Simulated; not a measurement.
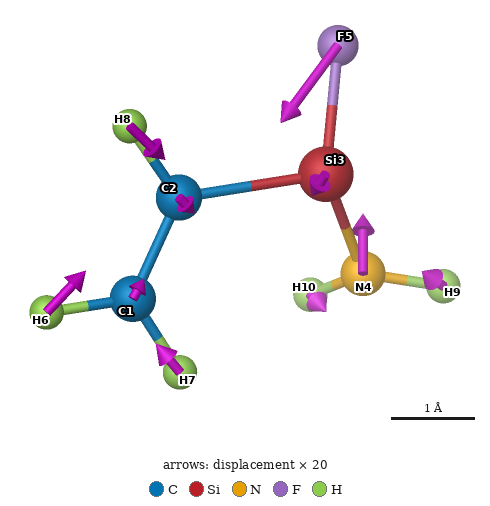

A relaxation of C$_{2}$H$_{5}$FNSi (multiplicity 2). The starting structure is drawn; purple arrows show the displacements, 20 times their true length. The two geometries are superimposed by the best rigid fit.

A ball-and-stick model, seen at a tilt.

The start comes from PBE-D4/def2-SVP.

Theory: UKS PBE0-D4/def2-TZVP. Set-up: force threshold 0.005 eV/Å; at most 150 steps.

Which element moves most?

Fluorine: up to 0.062 Å, against 0.041 Å for nitrogen.

Describe the change and its energy.

Over 9 accepted moves (10 points after the start) the energy falls by 0.082 eV. Largest force component: 1.1 eV/Å at the start, 0.0024 eV/Å at the end. The line search rejected the trial step at point 5 of the run, counted from 0. F5 moves most after the best rigid fit: 0.062 Å. Largest moves by element: F 0.062 Å, N 0.041 Å, H 0.035 Å, Si 0.020 Å, C 0.015 Å. Among the contacts that change: Si3–F5 1.657 → 1.613 Å, Si3–N4 1.729 → 1.701 Å, C1–C2 1.352 → 1.333 Å, C1–H6 1.104 → 1.086 Å. The run took 41 s on 4 threads of Arm Neoverse V2, with other jobs on the host.
